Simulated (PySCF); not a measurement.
**C$_{2}$H$_{3}$NS: geometry relaxation**

The run: geometry relaxation of C$_{2}$H$_{3}$NS (Methylisothiocyanate), SMILES CN=C=S. Method and program: PBE0-D3(BJ)/def2-SVP geometry optimisation, gas phase (PySCF 2.14.0).

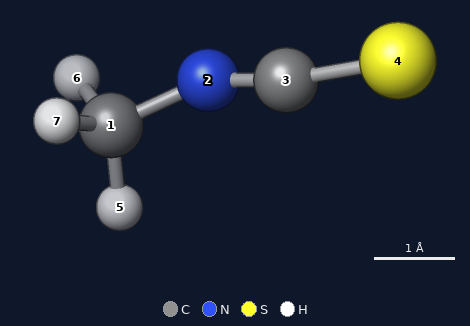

Fig. 1: The starting structure (ball-and-stick view, seen at a tilt; atoms are numbered from 1 in the order of the input). Bond lengths as drawn: C–H 1.08 to 1.13 Å, C–N 1.17 to 1.39 Å and C–S 1.61 Å.

**Input**
```
{"job": {"xc": "PBE0", "basis": "def2-SVP", "d3": "d3bj", "grid": 1, "shake": 0.01, "kind": "geom"}, "charge": 0, "multiplicity": 1}
C     -0.957670    -0.048790     0.133630
N      0.371400     0.342400     0.138650
C      1.510480     0.055900     0.107900
S      3.117290    -0.049680     0.100230
H     -1.223660    -0.579350    -0.794110
H     -1.577690     0.894240     0.164580
H     -1.206200    -0.643820     0.998770
```

The first line tells a small driver script what to run in PySCF; the rest is the geometry in Å.

Launched with:
```bash
OMP_NUM_THREADS=1 python <driver script> task.json out
```

**Log**
```
step   0  E = -530.43000963  max force = 0.062970
step   1  E = -530.43301406  max force = 0.012214
step   2  E = -530.43429861  max force = 0.004291
step   3  E = -530.43466017  max force = 0.003065
step   4  E = -530.43470806  max force = 0.003260
step   5  E = -530.43496325  max force = 0.002574
step   6  E = -530.43507371  max force = 0.002167
step   7  E = -530.43513217  max force = 0.001719
step   8  E = -530.43514812  max force = 0.000834
step   9  E = -530.43515513  max force = 0.000506
step  10  E = -530.43515725  max force = 0.000183
optimisation converged
```

**Trajectory as extended XYZ (Å, eV, eV/Å), 11 frames, from step=0 to step=10**
```
7
Properties=species:S:1:pos:R:3:forces:R:3 step=0 energy=-14433.73575
C    -0.9577   -0.0488    0.1336   -1.3963   1.6465  -0.6344
N     0.3714    0.3424    0.1386   -0.6662  -0.2493  -0.0253
C     1.5105    0.0559    0.1079    3.2381   0.3292   0.0576
S     3.1173   -0.0497    0.1002   -1.1722  -0.2067  -0.0389
H    -1.2237   -0.5794   -0.7941    0.0121  -0.1270   0.0358
H    -1.5777    0.8942    0.1646    0.1722  -0.8755   0.0152
H    -1.2062   -0.6438    0.9988   -0.1876  -0.5172   0.5901
7
Properties=species:S:1:pos:R:3:forces:R:3 step=1 energy=-14433.81750
C    -0.9658    0.0299    0.1370    0.0412   0.0789   0.0909
N     0.3989    0.4005    0.1433    0.1257   0.1951   0.0510
C     1.5552    0.1211    0.1140   -0.1732  -0.6280  -0.1149
S     3.0634   -0.3624    0.0467   -0.0235   0.3583   0.0590
H    -1.2024   -0.5330   -0.7791   -0.0301  -0.0540  -0.0104
H    -1.6199    0.9130    0.1723    0.0570   0.0418   0.0006
H    -1.1966   -0.5990    1.0148    0.0031   0.0079  -0.0762
7
Properties=species:S:1:pos:R:3:forces:R:3 step=2 energy=-14433.85246
C    -0.9717    0.0268    0.1373    0.0318   0.1011   0.0120
N     0.4013    0.3579    0.1376   -0.0085  -0.0116   0.0142
C     1.5550    0.0728    0.1059   -0.0206  -0.2207  -0.0423
S     3.0922   -0.2994    0.0554    0.0112   0.1413   0.0222
H    -1.2355   -0.5302   -0.7765   -0.0083  -0.0064   0.0071
H    -1.5877    0.9367    0.1760   -0.0013   0.0028  -0.0030
H    -1.2208   -0.5944    1.0132   -0.0042  -0.0064  -0.0103
7
Properties=species:S:1:pos:R:3:forces:R:3 step=3 energy=-14433.86230
C    -0.9766    0.0255    0.1373    0.0398   0.0550  -0.0029
N     0.4044    0.3136    0.1328   -0.0275  -0.1576  -0.0109
C     1.5590    0.0315    0.1001   -0.0418   0.1209   0.0126
S     3.1160   -0.2424    0.0629    0.0377  -0.0247  -0.0036
H    -1.2632   -0.5242   -0.7742   -0.0036   0.0033  -0.0035
H    -1.5633    0.9547    0.1774    0.0008   0.0031   0.0001
H    -1.2435   -0.5886    1.0126   -0.0054  -0.0001   0.0081
7
Properties=species:S:1:pos:R:3:forces:R:3 step=4 energy=-14433.86360
C    -0.9777    0.0242    0.1369    0.0234   0.0584  -0.0004
N     0.4045    0.3005    0.1321    0.0088  -0.1676  -0.0123
C     1.5610    0.0273    0.1002   -0.0374   0.1340   0.0138
S     3.1214   -0.2318    0.0644    0.0127  -0.0288  -0.0038
H    -1.2705   -0.5224   -0.7745    0.0010   0.0025  -0.0007
H    -1.5551    0.9593    0.1772   -0.0074   0.0008   0.0002
H    -1.2508   -0.5869    1.0127   -0.0010   0.0006   0.0033
7
Properties=species:S:1:pos:R:3:forces:R:3 step=5 energy=-14433.87054
C    -0.9837    0.0171    0.1342   -0.0890   0.0497   0.0098
N     0.4057    0.2025    0.1278    0.1055  -0.1273  -0.0085
C     1.5739    0.0053    0.1029    0.0506   0.1324   0.0075
S     3.1509   -0.1635    0.0747   -0.0762  -0.0388  -0.0015
H    -1.3159   -0.5079   -0.7768    0.0102  -0.0053   0.0103
H    -1.4996    0.9889    0.1744   -0.0113  -0.0094  -0.0004
H    -1.2984   -0.5722    1.0118    0.0102  -0.0013  -0.0172
7
Properties=species:S:1:pos:R:3:forces:R:3 step=6 energy=-14433.87355
C    -0.9863    0.0133    0.1324   -0.1114   0.0359   0.0085
N     0.4065    0.1392    0.1252    0.0532  -0.0679  -0.0024
C     1.5804   -0.0015    0.1055    0.1107   0.0693  -0.0006
S     3.1627   -0.1257    0.0816   -0.0700  -0.0226   0.0010
H    -1.3412   -0.4982   -0.7778    0.0112  -0.0067   0.0090
H    -1.4634    1.0054    0.1723   -0.0059  -0.0043  -0.0004
H    -1.3259   -0.5623    1.0097    0.0123  -0.0037  -0.0150
7
Properties=species:S:1:pos:R:3:forces:R:3 step=7 energy=-14433.87514
C    -0.9887    0.0109    0.1309   -0.0682   0.0134   0.0024
N     0.4074    0.0838    0.1228   -0.0125  -0.0146   0.0010
C     1.5850   -0.0057    0.1076    0.0884   0.0110  -0.0034
S     3.1695   -0.0944    0.0879   -0.0253  -0.0026   0.0015
H    -1.3612   -0.4896   -0.7782    0.0056  -0.0023   0.0031
H    -1.4318    1.0190    0.1707    0.0060  -0.0026  -0.0001
H    -1.3474   -0.5538    1.0073    0.0061  -0.0022  -0.0046
7
Properties=species:S:1:pos:R:3:forces:R:3 step=8 energy=-14433.87557
C    -0.9901    0.0092    0.1300   -0.0271   0.0007  -0.0005
N     0.4076    0.0500    0.1211   -0.0211   0.0004   0.0007
C     1.5869   -0.0097    0.1084    0.0429  -0.0048  -0.0015
S     3.1723   -0.0739    0.0919   -0.0014   0.0032   0.0006
H    -1.3732   -0.4839   -0.7784    0.0013   0.0005   0.0000
H    -1.4107    1.0270    0.1699    0.0042   0.0004   0.0003
H    -1.3600   -0.5484    1.0060    0.0012  -0.0004   0.0004
7
Properties=species:S:1:pos:R:3:forces:R:3 step=9 energy=-14433.87577
C    -0.9909    0.0074    0.1292   -0.0076  -0.0021  -0.0011
N     0.4075    0.0198    0.1196   -0.0209   0.0027  -0.0001
C     1.5877   -0.0147    0.1090    0.0260  -0.0051   0.0003
S     3.1740   -0.0543    0.0954    0.0024   0.0028  -0.0003
H    -1.3838   -0.4784   -0.7788   -0.0006   0.0012  -0.0007
H    -1.3907    1.0336    0.1694    0.0016   0.0002   0.0004
H    -1.3710   -0.5432    1.0052   -0.0009   0.0003   0.0013
7
Properties=species:S:1:pos:R:3:forces:R:3 step=10 energy=-14433.87582
C    -0.9912    0.0060    0.1287   -0.0008  -0.0008  -0.0004
N     0.4073   -0.0008    0.1186   -0.0076   0.0007  -0.0005
C     1.5880   -0.0184    0.1095    0.0094  -0.0015   0.0009
S     3.1748   -0.0404    0.0976   -0.0004   0.0010  -0.0004
H    -1.3910   -0.4744   -0.7792   -0.0002   0.0006  -0.0004
H    -1.3767    1.0377    0.1690    0.0001   0.0000   0.0004
H    -1.3784   -0.5395    1.0046   -0.0004   0.0000   0.0004
```

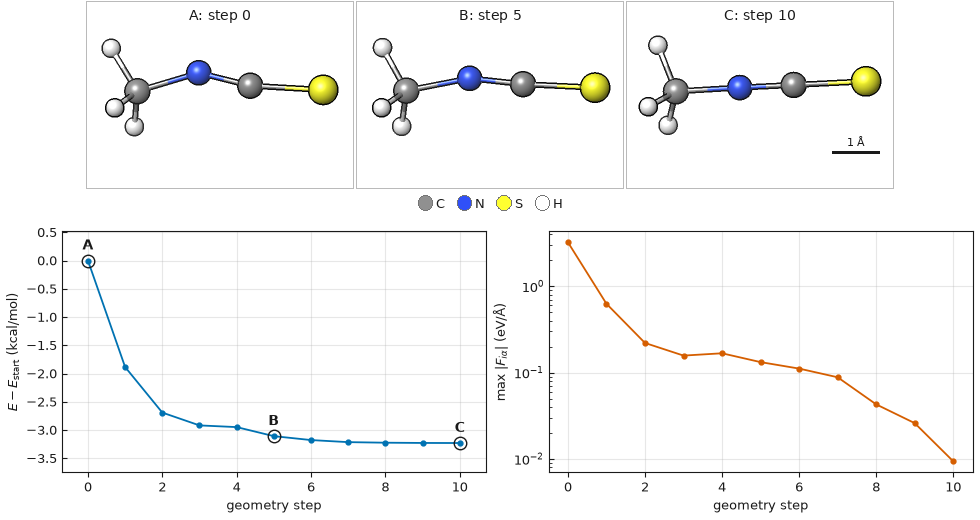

Fig. 2: Frames of the relaxation (ball-and-stick view, seen at a tilt) above the curves, on which the letters mark them (steps are counted from 0).

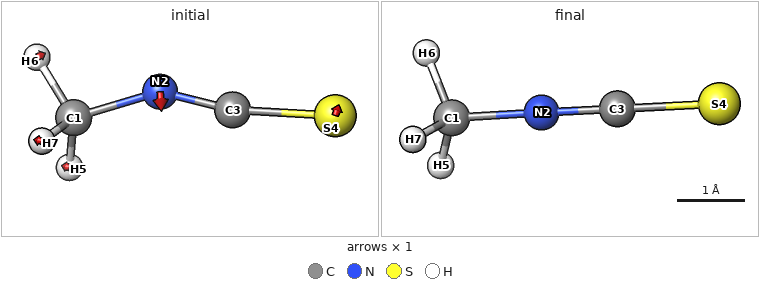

Fig. 3: Before (left) and after (right) the relaxation, at one scale (ball-and-stick view, seen at a tilt). The red arrows give the displacements, at true length. The atom that moves furthest after the best rigid fit is N2 (0.32 Å). By element the largest moves are N 0.32 Å, S 0.19 Å, H 0.16 Å, C 0.08 Å. Among the contacts that change: C1–H6 1.129 → 1.102 Å, C3–S4 1.610 → 1.587 Å, C1–H7 1.079 → 1.102 Å, C1–N2 1.385 → 1.399 Å. Among the angles that change: C1–N2–C3 149.4° → 179.4°, N2–C3–S4 169.6° → 179.9°, N2–C1–H6 106.9° → 110.8°. The energy falls by 3.23 kcal/mol in 10 geometry steps. The largest force component goes from 3.2 to 0.0094 eV/Å. (Atoms are counted from 1 in the order of the input.)

**Results in brief**

- outcome: converged
- total energy: −530.435157 hartree
- dipole moment: 3.93 D
- point group: C3v
- hardware: 1 CPU thread, shared host
- wall time: 16 s
- peak memory: 0.32 GiB

Hardware used: one thread of Arm Neoverse V1. The machine was shared with other jobs.
